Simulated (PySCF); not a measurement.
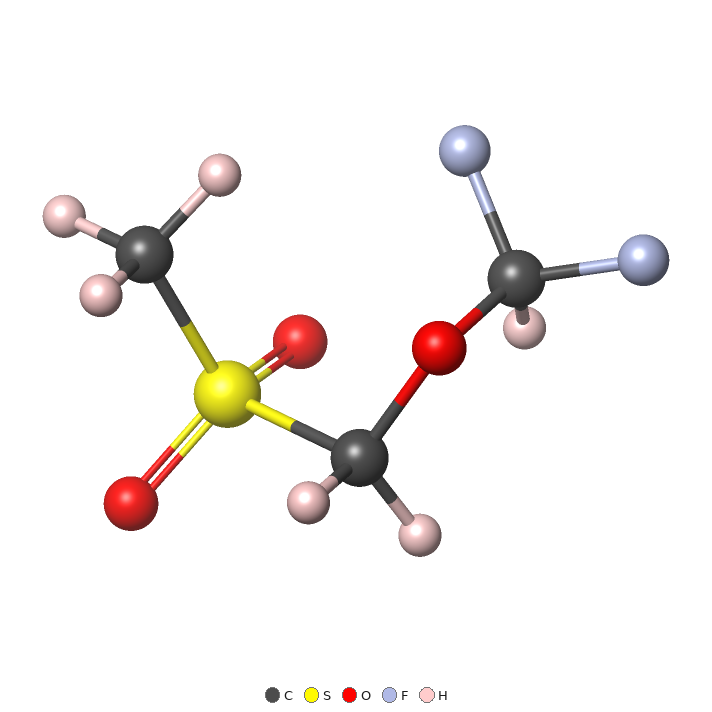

Geometry: an end point of a reaction path computed with GFN2-xTB. Method: PBE0/pcSseg-1, gas phase (PySCF 2.14.0).

> Give the HOMO energy (Kohn–Sham orbital) at this level.

−8.51 eV.

> Estimate the LUMO energy (Kohn–Sham orbital).

0.59 eV.

> What is the dipole moment?

2.53 D.

Time and hardware: the PBE0/pcSseg-1 NMR shielding run behind this (15 atoms in its input) took 27 s (wall time) on one thread of Intel Xeon Platinum 8375C, with a peak memory of 0.84 GiB. The host was shared, so the time is rough.
